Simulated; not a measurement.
# Si_Ga (0) in a 54-atom cell of GaN (F-43m), part 2 of 2

Wanted: the geometry of Si_Ga at charge 0 in GaN (F-43m), and the states that it brings. We take a cell of 54 host atoms with 1 Ga taken out and 1 Si put in.

Plane-wave PAW DFT, r2SCAN and HSE06; relaxation and single points of a defect supercell.

So far: Starting point; Relaxing the atoms, r2SCAN.

### Step 3. Levels and charges at this geometry

Level of this step: plane-wave PAW DFT, r2SCAN; single point of a supercell; PAW set soft_1.

This run also reports how far each state near the gap is spread, and the spin density at the nuclei.

q0_M1.semi/input.yaml reads:

```yaml
crystal:
  checkpoint: "../q0_M1.relax.run"
  host: checkpoint
basis:
  ecutwfc: 500
  xc_grid: 2
hamiltonian:
  xc: r2scan
  pseudopotentials: { kind: paw, paw: { folder: soft_1 } }
kpoints:
  mp_grid: { grid: [2, 2, 2], shift: [0.5, 0.5, 0.5] }
magnetization:
  spin_polarized: true
  initial_magnetization: 1
  spin_locking: { lock_magnetization: hard }
scf:
  occupations: { method: fixed }
  max_iter: 60
output:
  forces: true
  charged_corrections:
    epsilon: 6.0
    static_epsilon: 10.56
    defect_position: [0.333333, 0.666667, 0.666667]
  eigenvalues: true
  eigenstates: { localisation: true }
  efg: {}
checkpoint:
  read: "../q0_M1.relax.run"
  write: "../q0_M1.semi.run"
  compress: false
  write_wavefunctions: false
  write_every: 100000
```

The run is started by

```
$ dft run input.yaml --threads 32 --pin off --max-ram 84787MiB --backend cuda --events-out ev --progress --plain --runs-dir out --max-vram 78GiB
```

Numbers of over 12 decimals in the logs are rounded to 6 here.

The program printed:

```text
[...]
Warning: the atoms were moved onto the symmetric positions of the space group found under crystal.symmetry.tolerance 1.0e-5 (fractional; [...]
[...]
Warning: checkpoint.read: the run can stay near the saved state's solution: 51 site(s) moved relative to the saved geometry (max |Δs| = 7.513e-6 fractional); [...]
crystal.checkpoint: the structure is that of <dir>, a `relax` run, at its step 6: its result, under r2scan at a charge of 0 e; 54 atoms read, 0 with a starting moment; crystal.structure_sha256 for this input is
[...]
device memory: the entry about to start is reckoned to put 10.4 GiB on a device that reports 182.4 GiB free (of which the cap on the GPU budget leaves the run 78.0 GiB)
GPU FFT provider: cuFFT
GPU libraries: cuBLAS 13.8.1, cuFFT 12.4.0, cuSOLVER 12.3.2
GPU matrix products: emulated (plane waves: as basis.precision tells), large ones in fixed point in workspaces of 1.00 GiB
Crystal: 54 atoms, lattice volume = 614.353 Å³
Basis set: ecut = 500 eV, 15593 PW (Γ), exchange–correlation on 144×144×144 points (8 copies of the dense FFT grid, shifted against one another)
Bands: 293, of which v1, the nominal top of the filled ones, is band 239 counted from 1 (238 counted from 0)
Symmetry: 6 space group operations
[...]
k-points: 2 of 8 (time reversal used)
[...]
Starting moments: Σ|m| = 1 μB on 54 of 54 sites; this step starts from the density that it was given
[...]
GPU buffer pool allocated for 373248 grid points (all kernels)
GPU transforms: local potential and band sums: pruned to the plane-wave sphere, on 72×72×72
[...]
SCF iter   1: F=—  HF=-109610.363942 eV  |Δ(HF+E_count)|=         —  Δρ=5.14e-7 (↑5.14e-7 ↓5.14e-7)  dr2=3.47e-9  dr2_τ=1.98e-7  dr2_m=6.48e-10  M=1.000 μB ∫|m|=1.087 μB  Hψ=6868
eigensolver tolerance schedule: the retry pair's looser diagonalisation over-reported the residual by 120947.99 of it (diagonalisation noise at an unbounded share of the residual, at the tolerance the schedule requests for it); [...]
[...]
SCF iter   2: F=—  HF=-109610.365838 eV  |Δ(HF+E_count)|=   1.90e-3  Δρ=2.86e-7 (↑2.86e-7 ↓2.84e-7)  dr2=1.61e-9  dr2_τ=2.36e-11  dr2_m=2.75e-11  M=1.000 μB ∫|m|=1.087 μB  Hψ=6858  κ⁻¹=1.0e0(r=1)
SCF iter   3: F=-109610.365838 eV  HF=-109610.365838 eV  |Δ(HF+E_count)|=  2.18e-10  Δρ=2.09e-7 (↑2.09e-7 ↓2.09e-7)  dr2=9.22e-10  dr2_τ=4.41e-12  dr2_m=4.21e-13  M=1.000 μB ∫|m|=1.087 μB  Hψ=2162
SCF 1 converged in 3 iterations: F = -109610.365838 eV  dr2 = 9.22e-10
[...]
this state was not tested for a lower state beside it, because the mixer in use, unlike msr1, does not test its closes by its own steps (another_mixer; see scf.mixing.algorithm and scf.lower_state_search)
SCF converged after 3 iterations
Magnetization: 1.0000 μB (239.0000 up, 238.0000 down)
Absolute magnetization: 1.0411 μB (∫|ρ↑−ρ↓|, with the PAW one-centre terms)
[...]
Per-site moments (μB) at R_I (Å): [(0.00175622, 0.801746), (0.016822, 0.801512), (0.00170425, 0.801805), [... 6 left out ...]
Free energy (F): -109610.365838 eV
[...]
Internal energy: -109610.365838 eV  (E = F + TS)
E sigma→0 (E₀):  -109610.365838 eV
Fermi energy:    12.637834 (↑ 13.103196, ↓ 9.287080) eV
[...]
--- Forces (eV/Å), atoms counted from 1 ---
  atom   1  Ga    -0.00166115     0.00032434     0.00032434
  atom   2  N     -0.00118730     0.00063052     0.00063052
  [... 4 atoms left out ...]
  [... 48 more lines of this table ...]
  max |Σ_I F_I| component: 2.38e-3 eV/Å
--- PAW observables at the nuclei: V_zz in 10²¹ V/m², potentials from the cell's mean, atoms counted from 1 ---
  [...]
--- Band table (eV) ---
[...]
```

Elapsed: 4.1 s, on 1 × NVIDIA GB200 with 32 threads of Arm Neoverse V2, shared host; peak memory 1.8 GiB; 35 s of CPU time.

From eigenstates.tsv, first k-point; energies on the run's zero. The participation number counts the atoms that a state is spread over, of 54; bands count from 0.

```csv
spin,band,energy (eV),occupation,participation,largest share on,share
down,232,8.599,1.00,28.3,N38,0.08
down,233,8.633,1.00,31.2,N6,0.05
down,234,8.829,1.00,34.5,N42,0.05
down,235,8.829,1.00,34.5,N38,0.05
down,236,9.287,1.00,31.8,N2,0.05
down,237,9.287,1.00,31.8,N44,0.05
down,238,12.172,0.00,53.0,N20,0.02
down,239,13.803,0.00,46.5,Si35,0.04
down,240,13.872,0.00,46.0,Si35,0.04
down,241,13.872,0.00,46.0,Si35,0.04
down,242,14.019,0.00,52.1,Ga23,0.03
up,233,8.595,1.00,31.1,N6,0.05
up,234,8.790,1.00,34.4,N50,0.05
up,235,8.790,1.00,34.4,N38,0.05
up,236,9.247,1.00,31.8,N44,0.05
up,237,9.247,1.00,31.8,N40,0.05
up,238,12.096,1.00,52.9,N20,0.02
up,239,13.732,0.00,46.3,Si35,0.04
up,240,13.804,0.00,45.4,Si35,0.04
up,241,13.804,0.00,45.4,Si35,0.04
up,242,13.964,0.00,52.1,Ga23,0.03
up,243,14.355,0.00,45.7,N36,0.04
```

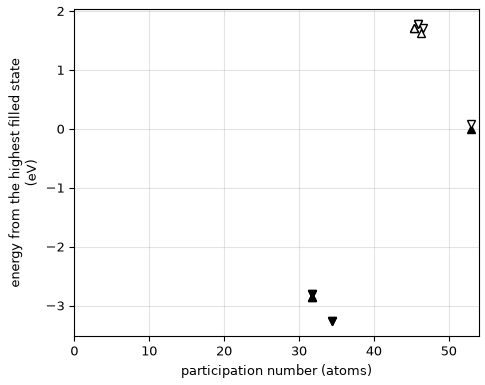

States next to the filling edge at the first k-point: energy against spread. Filled marks are occupied, open marks empty; triangles up and down are the spins.

The largest moments in the atoms' spheres: N20 0.02, N50 0.02, N42 0.02, N54 0.02, N24 0.02, N32 0.02 μB.

Isotropic hyperfine couplings from the contact spin densities (Fermi contact term with core polarisation, no dipolar part), the largest:

```
atom  isotope  distance from the centre (Å)  contact spin density (e/Å³)  A (MHz)
Ga23     69Ga                          3.18                         1.15    183.1
Ga31     69Ga                          3.18                         1.15    183.1
Ga53     69Ga                          3.18                         1.15    183.1
Ga17     69Ga                          3.17                         1.12    178.9
Ga29     69Ga                          3.17                         1.12    178.9
Ga33     69Ga                          3.17                         1.12    178.9
 Ga5     69Ga                          3.18                         1.10    175.9
Ga13     69Ga                          3.18                         1.10    175.9
Ga21     69Ga                          3.18                         1.10    175.9
Ga25     69Ga                          3.18                         1.10    175.9
```

### Step 4. Single point, HSE06

Exact exchange opens the gap and lessens the self-interaction that spreads bound carriers; this run is a single point, since a relaxation would cost many times more. This run also reports how far each state near the gap is spread, and the spin density at the nuclei.

q0_M1.hybm/input.yaml, as its differences from q0_M1.semi/input.yaml of step 3:

```diff
@@ -4,6 +4,6 @@
 basis:
-  ecutwfc: 500
+  ecutwfc: 420
   xc_grid: 2
 hamiltonian:
-  xc: r2scan
+  xc: hse06
   pseudopotentials: { kind: paw, paw: { folder: soft_1 } }
@@ -28,4 +28,3 @@
 checkpoint:
-  read: "../q0_M1.relax.run"
-  write: "../q0_M1.semi.run"
+  write: "../q0_M1.hybm.run"
   compress: false
```

The program printed:

```text
[...]
davidson cushion auto → on  (no smearing: the cushion is to keep the highest requested band from converging to the state above it; pin scf.eigensolver.cushion to override)
[...]
Crystal: 54 atoms, lattice volume = 614.353 Å³
Basis set: ecut = 420 eV, 12039 PW (Γ), exchange–correlation on 128×128×128 points (8 copies of the dense FFT grid, shifted against one another)
Bands: 293, of which v1, the nominal top of the filled ones, is band 239 counted from 1 (238 counted from 0)
Symmetry: 6 space group operations
[...]
k-points: 2 of 8 (time reversal used)
[...]
Starting moments: Σ|m| = 1 μB on 54 of 54 sites
[...]
SCF iter   1: F=—  HF=-109405.182713 eV  |Δ(HF+E_count)|=         —  Δρ=5.76e-2 (↑5.56e-2 ↓5.76e-2)  dr2=7.09e1  dr2_m=2.53e-2  M=1.000 μB ∫|m|=1.040 μB  Hψ=6185
[...]
hybrid SCF converged: 2 outer / 15 inner (+13 warm-up), last move |dexx| = 1.94e-5 eV, tail = 5.54e-7 eV
Magnetization: 1.0000 μB (239.0000 up, 238.0000 down)
Absolute magnetization: 1.0304 μB (∫|ρ↑−ρ↓|, with the PAW one-centre terms)
[...]
Per-site moments (μB) at R_I (Å): [(0.0017173, 0.801746), (0.014756, 0.801512), (0.00164001, 0.801805), [... 6 left out ...]
Free energy (F): -109398.699339 eV
Frozen-core exchange: fock
[...]
Internal energy: -109398.699339 eV  (E = F + TS)
E sigma→0 (E₀):  -109398.699339 eV
Fermi energy:    12.815408 (↑ 13.213231, ↓ 8.719709) eV
[...]
--- Forces (eV/Å), atoms counted from 1 ---
  atom   1  Ga    -0.00630773    -0.00072600    -0.00072600
  atom   2  N      0.00271249    -0.00062328    -0.00062328
  [... 4 atoms left out ...]
  [... 48 more lines of this table ...]
  max |Σ_I F_I| component: 4.26e-5 eV/Å
[...]
--- Band table (eV) ---
[...]
```

Wall time 26 s (1 × NVIDIA GB200 with 32 threads); peak memory 3.5 GiB; 2.4 min of CPU time.

Under HSE06 at a 2×2×2 shifted mesh the largest force component on this structure is 0.01 eV/Å.

The largest moments in the atoms' spheres: N42 0.02, N50 0.02, N20 0.02, N34 0.02, N18 0.02, N30 0.02 μB.

Contact couplings A = (2/3) μ0 ge μB gN μN ρs / (2S h), for each element's most abundant magnetic isotope:

| atom | isotope | distance from the centre (Å) | contact spin density (e/Å³) | A (MHz) |
| --- | --- | --- | --- | --- |
| Ga23 | 69Ga | 3.18 | 1.09 | 174.2 |
| Ga31 | 69Ga | 3.18 | 1.09 | 174.2 |
| Ga53 | 69Ga | 3.18 | 1.09 | 174.2 |
| Ga17 | 69Ga | 3.17 | 1.06 | 168.3 |
| Ga29 | 69Ga | 3.17 | 1.06 | 168.3 |

### Step 5. Results

* charge: 0
* total moment: 1.00 μB, locked in the input
* energy gained in the first finished relaxation of this state as set up: 2.40 eV, from the randomly displaced start
* largest displacement from the ideal sites (r2SCAN): 0.16 Å
* neighbours of Si35 (r2SCAN): N 1.79, N 1.79, N 1.79, N 1.79, Ga 3.18, Ga 3.18, Ga 3.18, Ga 3.18, Ga 3.18, Ga 3.18, Ga 3.18, Ga 3.18, Ga 3.18, Ga 3.18 Å
* move of Si35 off its site: 0.00 Å
* states at the filling edge (r2SCAN, 2×2×2 shifted mesh): highest filled above lowest empty
* largest moment in an atom's sphere (r2SCAN, 2×2×2 shifted mesh): 0.02 μB on N20, 4.9 Å from the centre; 7 or more others come within a tenth of that
* states at the filling edge (HSE06, 2×2×2 shifted mesh): highest filled above lowest empty
* largest moment in an atom's sphere (HSE06, 2×2×2 shifted mesh): 0.02 μB on N42, 4.9 Å from the centre; 7 or more others come within a tenth of that

In words: At charge 0 the cell relaxes by 2.40 eV from its start (a figure that depends in part on that start) in its first finished relaxation; after the last one (r2SCAN) atoms stand up to 0.16 Å from the ideal sites. The energy fell by 2.396 eV from the randomly displaced start; against the sites as typed, N30 ends farthest off, by 0.16 Å, once the mean shift is taken out. Under r2SCAN at a 2×2×2 shifted mesh, the highest filled level lies above the lowest empty one, over k-points or spin channels, which fixed occupations don't describe. Under r2SCAN the spin or a carrier reads as spread out; as far as it is, those hyperfine couplings shrink as the cell grows and aren't those of a centre alone. Under HSE06 at a 2×2×2 shifted mesh, the highest filled level lies above the lowest empty one, over k-points or spin channels, which fixed occupations don't describe. Under HSE06 the spin or a carrier reads as spread out; as far as it is, those hyperfine couplings shrink as the cell grows and aren't those of a centre alone. Limits (r2SCAN results): r2SCAN makes the gap too small and tends to spread out bound carriers.

[Logs are printed without paths, hosts, clocks, repeated set-up lines and the standing remarks that a program may print on its own settings, such as how far it seeks lower states.]

[Hosts, paths, dates, database ids (printed as entryN), source tags and the programs' standing remarks are cut or masked in the printed files.]

[A defect's name tells the site on which it was built; relaxed atoms can leave that site.]

[For some hosts the program warned that the k-mesh of the response run may be too coarse for force constants and the static dielectric constant; such warnings are not shown here.]
